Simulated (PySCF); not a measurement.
```json
{"atom": "C", "x (Å)": "2.6615", "y (Å)": "0.0977", "z (Å)": "-0.5775"}
{"atom": "N", "x (Å)": "1.6040", "y (Å)": "-0.5502", "z (Å)": "-0.7320"}
{"atom": "C", "x (Å)": "0.3337", "y (Å)": "0.1042", "z (Å)": "-0.6420"}
{"atom": "C", "x (Å)": "-0.4245", "y (Å)": "-0.4383", "z (Å)": "0.5701"}
{"atom": "F", "x (Å)": "0.1905", "y (Å)": "0.0416", "z (Å)": "1.7250"}
{"atom": "Si", "x (Å)": "-2.2731", "y (Å)": "0.0695", "z (Å)": "0.6233"}
{"atom": "F", "x (Å)": "-2.9076", "y (Å)": "-0.5313", "z (Å)": "-0.7299"}
{"atom": "H", "x (Å)": "2.7064", "y (Å)": "1.1784", "z (Å)": "-0.3998"}
{"atom": "H", "x (Å)": "3.6001", "y (Å)": "-0.4342", "z (Å)": "-0.6202"}
{"atom": "H", "x (Å)": "0.4194", "y (Å)": "1.2000", "z (Å)": "-0.5558"}
{"atom": "H", "x (Å)": "-0.2333", "y (Å)": "-0.1507", "z (Å)": "-1.5412"}
{"atom": "H", "x (Å)": "-0.2865", "y (Å)": "-1.5261", "z (Å)": "0.6061"}
{"atom": "H", "x (Å)": "-2.9604", "y (Å)": "-0.5717", "z (Å)": "1.7292"}
{"atom": "H", "x (Å)": "-2.4310", "y (Å)": "1.5106", "z (Å)": "0.5225"}
```

Geometry: GFN2-xTB.

Computed with PBE0/pcSseg-1, SCF density, gas phase, non-relativistic in PySCF.

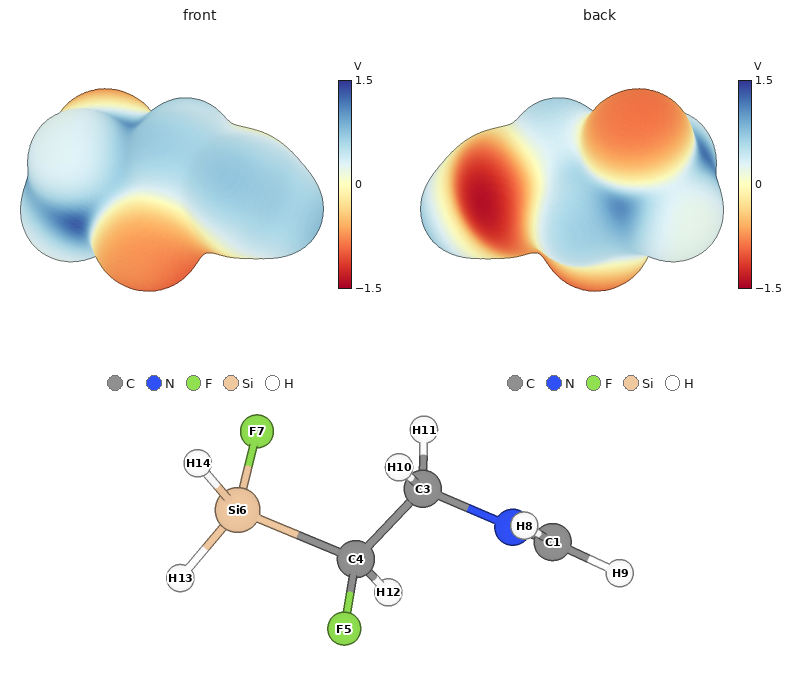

C3H7F2NSi. The molecular electrostatic potential painted on the density surface at 0.001 e/bohr³, seen from the front and from behind; red is negative and blue positive. The bare structure is drawn below in the same view.

> Where is the surface potential most negative and most positive?

The most negative region (about −1.4 V, or −32 kcal/mol for a unit charge) lies over N2, the most positive (about +1.2 V, or +28 kcal/mol for a unit charge) over Si6. N2 is a likely acceptor of a hydrogen bond.

The PBE0/pcSseg-1 NMR shielding run behind this (14 atoms in its input) took 40 s of wall time on one thread of Arm Neoverse N1, with a peak memory of 0.82 GiB. The host was shared with other jobs, which can slow a run.
